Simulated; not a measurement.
# MnCu: a scan of the volume, part 2 of 2

This session on MnCu sets out to follow energy and moments against volume.

DFT PBE, scalar-relativistic, plane waves, PAW. Earlier steps stand in the parts before.

## 6. V/V0 = 1.04, start: ferromagnetic

The input, input.yaml:

```yaml
crystal:
  lattice:
    - [1.9100461599, 1.9100461599, 3.7416035716]
    - [1.9100461599, 3.7416035716, 1.9100461599]
    - [3.7416035716, 1.9100461599, 1.9100461599]
  atoms:
    - { symbol: Mn, position: [0.0, 0.0, 0.0], spin: 4.0 }
    - { symbol: Cu, position: [0.5, 0.5, 0.5] }
basis:
  ecutwfc: 420
kpoints:
  mp_grid: { grid: [18, 18, 18] }
hamiltonian:
  xc: pbe
scf:
  occupations: { method: gaussian, width: 0.1 }
  lower_state_search: "off"
output:
  forces: true
  stress: true
  eigenvalues: true
  populations: true
magnetization:
  spin_polarized: true
```

Command:

```bash
dft run input.yaml --threads 1 --pin off --max-ram 2560MiB --backend cpu --events-out ev --progress --plain --runs-dir out
```

Standard output:

```text
Warning: RAYON_NUM_THREADS=1 ignored (pool sized by the plan → 1); use --threads N
basis.fft_grid_basis auto: the FFT boxes are laid along the combinations [[1, 0, -1], [0, 1, -1], [0, 0, 1]] of the cell's own vectors, 2.590, 2.590 and 4.615 Å long. The dense box has 18×18×32 points. Along the cell's own vectors, as sized, it would have 32×32×32, 3.16 times as many. Of the 12 symmetry operations that the crystal satisfies within crystal.symmetry.tolerance (time reversal apart; of a slab, those that keep its plane) the dense box along the cell's own vectors carries 12, and the one as laid loses 8 of those. basis.fft_grid_basis: typed keeps the cell's own vectors: state it where this run's energies or levels are differenced outside the engine with another run's, or held beside a run that keeps those vectors.
Engine: dft, x86_64-unknown-linux-gnu
Pseudopotentials: kind: paw
Pseudopotential: Mn, paw, valence charge 15, recommended cutoff 420 eV (normal), Mn.paw
Pseudopotential: Cu, paw, valence charge 19, recommended cutoff 420 eV (normal), Cu.paw
Functional definition: PBE
  parameter kappa = 0.804
  parameter beta = 0.06672455060314922
  exchange = pbe_x(kappa = kappa, mu = beta*pi^2/3)
  correlation = pbe_c(beta = beta)
Crystal: 2 atoms, lattice volume = 25.366 Å³
Basis set: ecut = 420 eV, 501 PW (Γ), FFT grids on a1−a3, a2−a3, a3, exchange–correlation on 36×36×64 points (8 copies of the dense FFT grid, shifted against one another)
Bands: 23, of which v1, the nominal top of the filled ones, is band 17 counted from 1 (16 counted from 0)
Symmetry: 12 space group operations
Space group: R-3m (ITA 166), of the structure as read, at distance tolerance 2.9e-5 Å
Magnetic group: BNS 166.97 (UNI 1327), of the structure as read, at distance tolerance 2.9e-5 Å
k-points: 580 of 5832
Non-local potential: Mn, projectors of the file, l = 0: 3, l = 1: 2, l = 2: 3, l = 3: 1
Non-local potential: Cu, projectors of the file, l = 0: 3, l = 1: 2, l = 2: 3, l = 3: 1
PAW form: soft (Blöchl's): semilocal exchange-correlation on the pseudo side does not see the compensation charge
PAW one-centre angular grid: Mn, 590 points (default); XC on 64 Gauss nodes
PAW one-centre angular grid: Cu, 590 points (default); XC on 64 Gauss nodes
Initial density: superposition of atomic densities (chi_scale 0.1, normalization cell)
Starting moments: Σ|m| = 4 μB on 1 of 2 sites
Initial wavefunctions: pseudopotential atomic-orbital guess
Functional: x = pbe(κ = 0.804, μ = 0.2195149727645171), c = pbe(β = 0.06672455060314922)
SCF iter   1: F=—  HF=-10529.339147 eV  |F-HF|=—  |Δ(HF+E_count)|=         —  Δρ=4.81e-1 (↑3.21e-1 ↓4.81e-1)  dr2=1.59e2  dr2_m=3.78e0  M=2.135 μB ∫|m|=2.270 μB  β_m=0.30  ethr=3.10e-3  ⟨swp⟩=3.8  Hψ=94673  notcnv=0
preconditioner: auto → none  [metal: Δε(μ)=0.001 eV  Ē_g=8.261 eV  σ=0.100 eV  W_gap=0.00  n_scr=8 (ndim 8)  ℏωp=31.3 eV  f_vac=0.000  D(μ)=5.23/eV (n_scr^D=110)  sad-step TF]
SCF iter   2: F=—  HF=-10531.945318 eV  |F-HF|=—  |Δ(HF+E_count)|=    2.61e0  Δρ=2.99e-1 (↑2.99e-1 ↓1.91e-1)  dr2=3.48e1  dr2_m=2.80e0  M=2.459 μB ∫|m|=2.574 μB  β_m=0.30  ethr=3.10e-3  ⟨swp⟩=4.0  Hψ=80757  notcnv=0  defer=1064
SCF iter   3: F=—  HF=-10524.188609 eV  |F-HF|=—  |Δ(HF+E_count)|=    7.76e0  Δρ=1.07e-1 (↑1.07e-1 ↓8.13e-2)  dr2=5.43e0  dr2_m=3.68e-1  M=3.278 μB ∫|m|=3.381 μB  β_m=0.30  ethr=3.10e-3  ⟨swp⟩=3.3  Hψ=76629  notcnv=0  defer=1547
SCF iter   4: F=—  HF=-10523.380871 eV  |F-HF|=—  |Δ(HF+E_count)|=   8.08e-1  Δρ=5.02e-2 (↑5.02e-2 ↓2.55e-2)  dr2=6.95e-1  dr2_m=2.05e-1  M=3.363 μB ∫|m|=3.480 μB  β_m=0.30  ethr=3.10e-3  ⟨swp⟩=2.4  Hψ=52169  notcnv=0  defer=1471
SCF iter   5: F=—  HF=-10523.369663 eV  |F-HF|=—  |Δ(HF+E_count)|=   1.12e-2  Δρ=3.09e-2 (↑3.09e-2 ↓1.92e-2)  dr2=1.51e-1  dr2_m=1.13e-1  M=3.336 μB ∫|m|=3.459 μB  β_m=0.30  ethr=2.04e-3  ⟨swp⟩=2.0  Hψ=40971  notcnv=0  defer=1489
Mixer restart at iter 5: flushing history
spin-set hold released at iteration 5 (the charge has settled, or the pull on large starting moments outlasts its swing): the magnetisation degrees of freedom join the quasi-Newton model from the next iteration; the mixer history was flushed
SCF iter   6: F=—  HF=-10523.438005 eV  |F-HF|=—  |Δ(HF+E_count)|=   6.83e-2  Δρ=3.87e-2 (↑9.22e-3 ↓3.87e-2)  dr2=5.67e-1  dr2_m=6.67e-2  M=3.344 μB ∫|m|=3.472 μB  β_m=0.26  ethr=4.44e-4  ⟨swp⟩=2.5  Hψ=41294  notcnv=0  defer=1489
SCF iter   7: F=—  HF=-10523.415888 eV  |F-HF|=—  |Δ(HF+E_count)|=   2.21e-2  Δρ=3.35e-2 (↑3.35e-2 ↓1.65e-2)  dr2=2.70e-1  dr2_m=9.66e-2  M=3.248 μB ∫|m|=3.379 μB  β_m=0.03  ethr=4.44e-4  ⟨swp⟩=2.2  Hψ=48418  notcnv=0  defer=1496
SCF iter   8: F=—  HF=-10523.403779 eV  |F-HF|=—  |Δ(HF+E_count)|=   1.21e-2  Δρ=2.29e-2 (↑2.29e-2 ↓1.44e-2)  dr2=6.27e-2  dr2_m=6.65e-2  M=3.260 μB ∫|m|=3.391 μB  β_m=0.08  ethr=4.44e-4  ⟨swp⟩=2.0  Hψ=31830  notcnv=0  defer=1492
SCF iter   9: F=—  HF=-10523.424378 eV  |F-HF|=—  |Δ(HF+E_count)|=   2.06e-2  Δρ=1.27e-2 (↑1.13e-2 ↓1.27e-2)  dr2=2.90e-3  dr2_m=3.18e-2  M=3.188 μB ∫|m|=3.327 μB  β_m=0.15  ethr=1.84e-4  ⟨swp⟩=2.1  Hψ=34099  notcnv=0  defer=1501
SCF iter  10: F=—  HF=-10523.446525 eV  |F-HF|=—  |Δ(HF+E_count)|=   2.21e-2  Δρ=8.04e-3 (↑7.14e-3 ↓8.04e-3)  dr2=2.21e-3  dr2_m=1.28e-2  M=2.988 μB ∫|m|=3.143 μB  β_m=0.37  ethr=8.54e-6  ⟨swp⟩=2.0  Hψ=55231  notcnv=0  defer=1510
SCF iter  11: F=—  HF=-10523.450237 eV  |F-HF|=—  |Δ(HF+E_count)|=   3.71e-3  Δρ=4.76e-3 (↑4.76e-3 ↓3.80e-3)  dr2=1.03e-2  dr2_m=5.84e-4  M=2.894 μB ∫|m|=3.048 μB  β_m=0.49  ethr=6.50e-6  ⟨swp⟩=2.1  Hψ=43518  notcnv=0  defer=1506
SCF iter  12: F=—  HF=-10523.450911 eV  |F-HF|=—  |Δ(HF+E_count)|=   6.74e-4  Δρ=5.72e-3 (↑5.72e-3 ↓4.27e-3)  dr2=1.20e-3  dr2_m=5.40e-3  M=2.937 μB ∫|m|=3.088 μB  β_m=0.75  ethr=6.50e-6  ⟨swp⟩=2.0  Hψ=41624  notcnv=0  defer=1500
SCF iter  13: F=—  HF=-10523.451695 eV  |F-HF|=—  |Δ(HF+E_count)|=   7.83e-4  Δρ=4.46e-3 (↑4.46e-3 ↓3.52e-3)  dr2=7.54e-4  dr2_m=3.44e-3  M=2.928 μB ∫|m|=3.075 μB  β_m=0.87  ethr=3.53e-6  ⟨swp⟩=1.4  Hψ=27206  notcnv=0  defer=1498
SCF iter  14: F=—  HF=-10523.452792 eV  |F-HF|=—  |Δ(HF+E_count)|=   1.10e-3  Δρ=1.18e-3 (↑1.18e-3 ↓9.10e-4)  dr2=4.82e-5  dr2_m=2.47e-4  M=2.894 μB ∫|m|=3.037 μB  β_m=0.77  ethr=2.22e-6  ⟨swp⟩=2.0  Hψ=37208  notcnv=0  defer=1498
SCF iter  15: F=—  HF=-10523.452887 eV  |F-HF|=—  |Δ(HF+E_count)|=   9.46e-5  Δρ=3.06e-4 (↑1.71e-4 ↓3.06e-4)  dr2=7.17e-5  dr2_m=2.01e-6  M=2.879 μB ∫|m|=3.021 μB  β_m=0.64  ethr=1.42e-7  ⟨swp⟩=2.1  Hψ=44855  notcnv=0  defer=1498
SCF iter  16: F=—  HF=-10523.452875 eV  |F-HF|=—  |Δ(HF+E_count)|=   1.17e-5  Δρ=1.81e-4 (↑1.81e-4 ↓8.09e-5)  dr2=4.06e-6  dr2_m=3.52e-6  M=2.880 μB ∫|m|=3.022 μB  β_m=0.71  ethr=1.42e-7  ⟨swp⟩=2.1  Hψ=33724  notcnv=0  defer=1498
SCF iter  17: F=—  HF=-10523.452876 eV  |F-HF|=—  |Δ(HF+E_count)|=   1.26e-6  Δρ=4.77e-5 (↑3.73e-5 ↓4.77e-5)  dr2=1.91e-7  dr2_m=3.58e-7  M=2.879 μB ∫|m|=3.021 μB  β_m=0.68  ethr=1.19e-8  ⟨swp⟩=2.1  Hψ=34464  notcnv=0  defer=1498
SCF iter  18: F=—  HF=-10523.452877 eV  |F-HF|=—  |Δ(HF+E_count)|=   2.50e-7  Δρ=1.62e-5 (↑1.25e-5 ↓1.62e-5)  dr2=1.57e-7  dr2_m=1.11e-8  M=2.878 μB ∫|m|=3.020 μB  β_m=0.69  ethr=2.94e-10  ⟨swp⟩=7.7  Hψ=123498  notcnv=0
SCF iter  19: F=-10523.452877 eV  HF=-10523.452877 eV  |F-HF|=6.76e-9  |Δ(HF+E_count)|=   1.65e-9  Δρ=4.28e-6 (↑4.28e-6 ↓3.59e-6)  dr2=8.12e-9  dr2_m=1.90e-9  M=2.878 μB ∫|m|=3.020 μB  ethr=2.94e-10  ⟨swp⟩=2.9  Hψ=88214  notcnv=0
SCF 1 converged in 19 iterations: F = -10523.452877 eV  dr2 = 8.12e-9
SCF converged after 19 iterations
Magnetization: 2.8784 μB (18.4392 up, 15.5608 down)
Absolute magnetization: 3.0226 μB (∫|ρ↑−ρ↓|, with the PAW one-centre terms)
Spin contamination: 0.0721 ħ² per cell (⟨S²⟩ above its minimum at these occupations)
Per-site moments (μB) at R_I (Å): [(2.6977767889878286, 1.0684629994050796), (0.09898760414052482, 1.0684629994050796)]
Free energy (F): -10523.452877 eV
Harris-Foulkes:  -10523.452877 eV  (|F-HF|=6.76e-9)
Internal energy: -10523.441973 eV  (E = F + TS)
E sigma→0 (E₀):  -10523.447425 eV
Entropy (-TS):   -0.010904 eV (-5.452 meV/atom)
Fermi energy:    16.142395 eV
--- Per-component energies (eV) ---
  E_band       = -585.460629
  E_kinetic    = 603.195280
  E_local      = -6018.033437  (includes V_loc(G=0)·N_el)
  E_nonlocal   = 631.523151
  E_hartree    = 2603.571196
  E_xc         = -202.842171
  E_vxc        = -260.543918  (∫ρ·V_xc dr)
  E_paw        = -2962.157417  (= ΣΔE_a)
  E_vpaw       = -748.746566  (= ΣTr[D̂ρ^β])
  E_aug_tail   = 0.000249  (compensation charges beyond the density's cutoff)
  E_ewald      = -5178.698824
  E_smearing   = -0.010904  (= −TS)
  E_closure    = -0.000000  (closes the sum)
  Σ components = -10523.452877   (vs F -10523.452877, Δ=0.00e0)
--- Forces (eV/Å), atoms counted from 1 ---
  atom   1  Mn     0.00000000     0.00000000    -0.00000000
  atom   2  Cu     0.00000000     0.00000000     0.00000000
  max |Σ_I F_I| component: 1.68e-28 eV/Å
--- Stress (GPa, compression-positive) ---
       -3.057697      -0.731915      -0.731915
       -0.731915      -3.057697      -0.731915
       -0.731915      -0.731915      -3.057697
  P = ⅓ Tr σ = -3.0577 GPa (-30.577 kbar)
--- Band table (eV; the first three rows and the last of 1160) ---
  k-point 0 ↑: bands = ["-96.5691", "-64.0469", "-54.0097", "-53.8515", "-53.8515", "-32.8791", "-32.5362", "-32.5362", "7.5515", "11.3324", "13.2166", "13.2166", "13.4441", "13.6895", "13.6895", "14.7363", "14.7363", "15.2691", "15.8398", "15.8398", "20.6810", "35.8502", "36.8617"]
  k-point 1 ↑: bands = ["-96.5689", "-64.0451", "-54.0094", "-53.8536", "-53.8520", "-32.8776", "-32.5474", "-32.5389", "7.6544", "11.3973", "13.1907", "13.2485", "13.4726", "13.6129", "13.6954", "14.6712", "14.7794", "14.9641", "15.8241", "16.2930", "20.7183", "35.3862", "36.6592"]
  k-point 2 ↑: bands = ["-96.5682", "-64.0401", "-54.0087", "-53.8596", "-53.8536", "-32.8732", "-32.5797", "-32.5465", "7.9591", "11.5811", "13.1158", "13.3412", "13.4068", "13.5518", "13.7088", "14.4404", "14.6989", "14.9101", "15.7789", "17.0271", "20.8457", "33.5133", "35.7675"]
  k-point 579 ↓: bands = ["-96.3870", "-61.0896", "-53.7848", "-53.7007", "-53.7007", "-29.7605", "-29.7605", "-29.7041", "9.2131", "10.4602", "12.9722", "13.3887", "13.3887", "14.0560", "14.0560", "15.8066", "16.8665", "16.8665", "18.6069", "18.6069", "28.0774", "29.5067", "36.6897"]
--- Löwdin populations: 2 sites ---
  site symbol       q [e]    m [muB]
     0     Mn     14.8605     2.8650
     1     Cu     18.7508     0.0629
  spilling = 0.011431 (of n_electrons = 34.000000)
```

Wall time 69 s (1 thread of Intel Xeon at 2.70GHz, shared host); peak memory 0.74 GiB.

Result: -5261.7237 eV/atom at zero smearing, pressure -3.06 GPa and no gap on the mesh. Site moments in spheres: Mn +2.70, Cu +0.10 μB; cell moment 2.88 μB.

## 7. V/V0 = 1.1, start: ferromagnetic

input.yaml, as its differences from that of step 6:

```diff
@@ -2,5 +2,5 @@
   lattice:
-    - [1.9100461599, 1.9100461599, 3.7416035716]
-    - [1.9100461599, 3.7416035716, 1.9100461599]
-    - [3.7416035716, 1.9100461599, 1.9100461599]
+    - [1.9460932436, 1.9460932436, 3.8122164709]
+    - [1.9460932436, 3.8122164709, 1.9460932436]
+    - [3.8122164709, 1.9460932436, 1.9460932436]
   atoms:
```

Command:

```bash
dft run input.yaml --threads 1 --pin off --max-ram 2560MiB --backend cpu --events-out ev --progress --plain --runs-dir out
```

Standard output (excerpt; [...] marks lines left out):

```text
Warning: RAYON_NUM_THREADS=1 ignored (pool sized by the plan → 1); use --threads N
[...]
Pseudopotentials: kind: paw
Pseudopotential: Mn, paw, valence charge 15, recommended cutoff 420 eV (normal), Mn.paw
Pseudopotential: Cu, paw, valence charge 19, recommended cutoff 420 eV (normal), Cu.paw
Functional definition: PBE
[...]
Crystal: 2 atoms, lattice volume = 26.830 Å³
Basis set: ecut = 420 eV, 537 PW (Γ), FFT grids on a1−a3, a2−a3, a3, exchange–correlation on 36×36×64 points (8 copies of the dense FFT grid, shifted against one another)
Bands: 23, of which v1, the nominal top of the filled ones, is band 17 counted from 1 (16 counted from 0)
Symmetry: 12 space group operations
Space group: R-3m (ITA 166), of the structure as read, at distance tolerance 3.0e-5 Å
Magnetic group: BNS 166.97 (UNI 1327), of the structure as read, at distance tolerance 3.0e-5 Å
k-points: 580 of 5832
[...]
Absolute magnetization: 3.4512 μB (∫|ρ↑−ρ↓|, with the PAW one-centre terms)
Spin contamination: 0.0893 ħ² per cell (⟨S²⟩ above its minimum at these occupations)
Per-site moments (μB) at R_I (Å): [(3.1031085283130277, 1.088627420556683), (0.09184214053449843, 1.088627420556683)]
Free energy (F): -10523.407413 eV
[...]
E sigma→0 (E₀):  -10523.401798 eV
Entropy (-TS):   -0.011230 eV (-5.615 meV/atom)
Fermi energy:    15.191066 eV
[...]
--- Forces (eV/Å), atoms counted from 1 ---
  atom   1  Mn     0.00000000    -0.00000000     0.00000000
  atom   2  Cu     0.00000000     0.00000000    -0.00000000
[...]
--- Stress (GPa, compression-positive) ---
       -5.606305      -1.861699      -1.861699
       -1.861699      -5.606305      -1.861699
       -1.861699      -1.861699      -5.606305
  P = ⅓ Tr σ = -5.6063 GPa (-56.063 kbar)
--- Band table (eV; the first three rows and the last of 1160) ---
[... band rows left out ...]
[...]
--- Löwdin populations: 2 sites ---
  site symbol       q [e]    m [muB]
     0     Mn     14.8186     3.2878
     1     Cu     18.7864     0.0595
  spilling = 0.011618 (of n_electrons = 34.000000)
```

It took 59 s on 1 thread of Intel Xeon at 2.70GHz, shared host; peak memory 0.75 GiB.

Read-out: -5261.7009 eV/atom at zero smearing, pressure -5.61 GPa and no gap on the mesh. Site moments in spheres: Mn +3.10, Cu +0.09 μB; cell moment 3.29 μB.

## 8. V/V0 = 1.18, start: ferromagnetic

input.yaml, as its differences from that of step 7:

```diff
@@ -2,5 +2,5 @@
   lattice:
-    - [1.9460932436, 1.9460932436, 3.8122164709]
-    - [1.9460932436, 3.8122164709, 1.9460932436]
-    - [3.8122164709, 1.9460932436, 1.9460932436]
+    - [1.9921716352, 1.9921716352, 3.9024797735]
+    - [1.9921716352, 3.9024797735, 1.9921716352]
+    - [3.9024797735, 1.9921716352, 1.9921716352]
   atoms:
```

Command:

```bash
dft run input.yaml --threads 1 --pin off --max-ram 2560MiB --backend cpu --events-out ev --progress --plain --runs-dir out
```

Standard output (excerpt; [...] marks lines left out):

```text
[...]
SCF converged after 16 iterations
an eigenvalue changed by more than its tolerance at an iteration that met the thresholds in force, so the SCF went on 1 time: the last check found none over its tolerance
Magnetization: 3.6312 μB (18.8156 up, 15.1844 down)
Absolute magnetization: 3.7998 μB (∫|ρ↑−ρ↓|, with the PAW one-centre terms)
Spin contamination: 0.1061 ħ² per cell (⟨S²⟩ above its minimum at these occupations)
Per-site moments (μB) at R_I (Å): [(3.4450892669425888, 1.1144032669669177), (0.07892242157794707, 1.1144032669669177)]
Free energy (F): -10523.316008 eV
[...]
E sigma→0 (E₀):  -10523.310716 eV
Entropy (-TS):   -0.010584 eV (-5.292 meV/atom)
Fermi energy:    14.018984 eV
[...]
--- Forces (eV/Å), atoms counted from 1 ---
  atom   1  Mn    -0.00000000    -0.00000000    -0.00000000
  atom   2  Cu     0.00000000     0.00000000     0.00000000
[...]
--- Stress (GPa, compression-positive) ---
       -8.842749      -2.628716      -2.628716
       -2.628716      -8.842749      -2.628716
       -2.628716      -2.628716      -8.842749
  P = ⅓ Tr σ = -8.8427 GPa (-88.427 kbar)
--- Band table (eV; the first three rows and the last of 1160) ---
  k-point 0 ↑: bands = ["-98.5556", "-66.6152", "-55.9945", "-55.8597", "-55.8597", "-35.4281", "-35.1910", "-35.1910", "5.8807", "9.4343", "11.2548", "11.2560", "11.2560", "11.5629", "11.5629", "12.2258", "12.2258", "13.0601", "13.1482", "13.1482", "17.4192", "32.4097", "33.4174"]
[...]
--- Löwdin populations: 2 sites ---
  site symbol       q [e]    m [muB]
     0     Mn     14.7783     3.6355
     1     Cu     18.8222     0.0512
  spilling = 0.011751 (of n_electrons = 34.000000)
```

Run time: 63 s. Hardware: 1 thread of Intel Xeon at 2.70GHz, shared host; peak memory 0.79 GiB.

Read-out: -5261.6554 eV/atom at zero smearing, pressure -8.84 GPa and no gap on the mesh. Site moments in spheres: Mn +3.45, Cu +0.08 μB; cell moment 3.63 μB.

## 9. The sweep of the volume side by side

The cell is scaled evenly at fixed fractional positions; V0 is the volume of the base cell. Start: ferromagnetic. The moments by site are integrated in spheres around the atoms, sized by the neighbour distance.

```
V/V0  energy above the lowest (meV/atom)  pressure (GPa)  cell moment (μB)   site moments (μB)
0.80                                 219            42.9              0.00      none over 0.05
0.86                                82.2            18.5              0.00      none over 0.05
0.92                                35.4            10.1              1.90  Mn +1.78, Cu +0.08
0.96                                8.10             5.6              2.42  Mn +2.25, Cu +0.10
1.00                                0.00             0.0              2.59  Mn +2.42, Cu +0.10
1.04                                5.43            -3.1              2.88  Mn +2.70, Cu +0.10
1.10                                28.2            -5.6              3.29  Mn +3.10, Cu +0.09
1.18                                73.8            -8.8              3.63  Mn +3.44, Cu +0.08
```

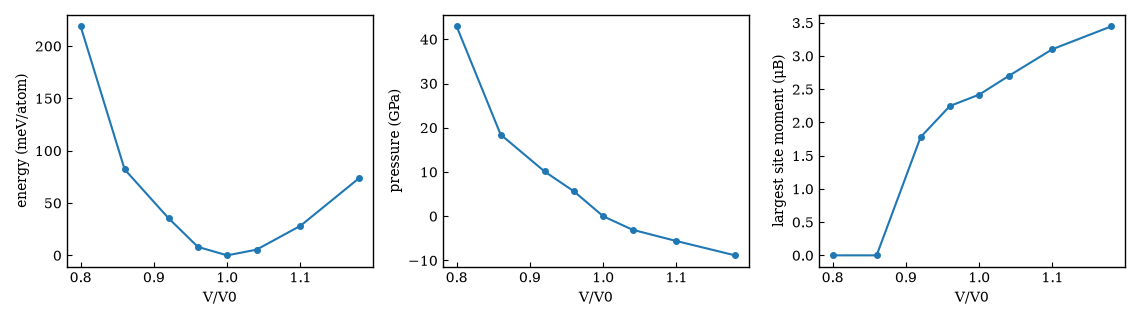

Energy above the lowest point and pressure, with the largest site moment against volume.

## 10. Outcome

This closing draws on all 2 parts.

| quantity | value |
| --- | --- |
| lowest point, start “ferromagnetic” | V/V0 = 1.00 |

**Reading.** For the start “ferromagnetic” the lowest point lies at V/V0 = 1.00. The pressure passes through zero near V/V0 = 1.000, about 12.20 Å³/atom. The moments vanish at V/V0 = 0.86 and below and stand from 0.92 up, reaching 3.44 μB: expansion narrows the bands and favours magnetism.
